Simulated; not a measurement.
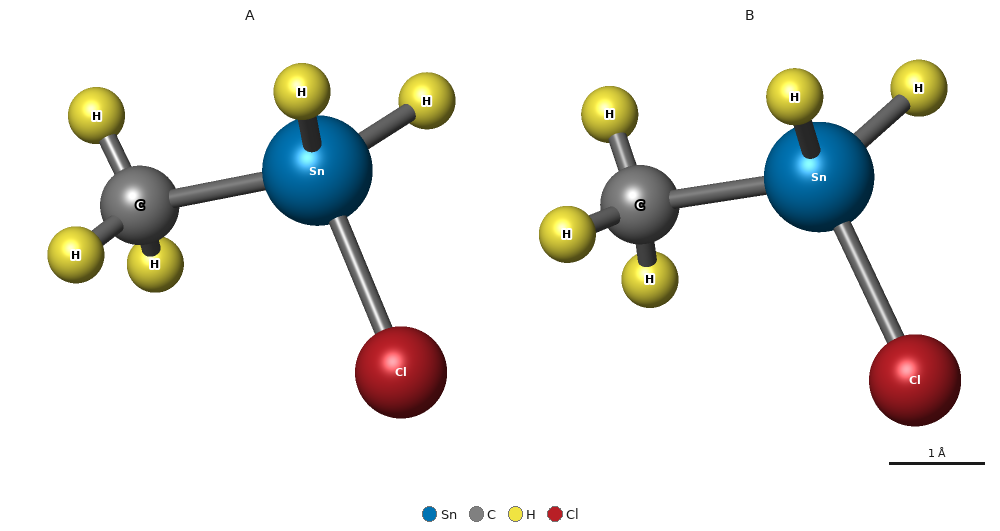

Two geometries of CH$_{5}$ClSn, drawn at one scale. One is the start of a relaxation, the other its converged end. A ball-and-stick model, seen at a tilt.

Method: RKS BHLYP-D4/def2-SVP. Set-up: no spin polarisation; force threshold 0.02 eV/Å; at most 40 steps.

### Which of the two is the end point?

Structure A is the relaxed one. The run prepares the start of a later molecular dynamics calculation, from a guessed geometry. The energy falls by 8.81 kJ/mol in 11 geometry steps. Largest force component: 0.6 eV/Å at the start, 0.0081 eV/Å at the end. The forces were under the threshold at step 4 (counted from 0), but the run went on from there. The atom that moves furthest after the best rigid fit is an H atom (0.24 Å). By element the largest moves are H 0.24 Å, Cl 0.19 Å, Sn 0.07 Å, C 0.01 Å. Near-neighbour distances that change, for instance: Cl–Sn 2.408 → 2.365 Å, H–Sn 1.739 → 1.704 Å, C–H 1.110 → 1.091 Å, C–Sn 2.150 → 2.138 Å. Bond angles that change, for instance: C–Sn–H 109.4° → 113.2°, H–Sn–Cl 109.5° → 105.9°, C–Sn–Cl 109.5° → 106.1°.

Cost: the BHLYP-D4/def2-SVP relaxation behind this (8 atoms in its input) took 27 s of wall time on one thread of Intel Xeon 6975P-C (Granite Rapids), with a peak memory of 0.19 GiB. Command: `dft run input.yaml --threads 1 --pin off --max-ram 2048MiB --backend cpu --events-out ev --progress --plain --runs-dir out`. The host was shared, and the program was a development build.
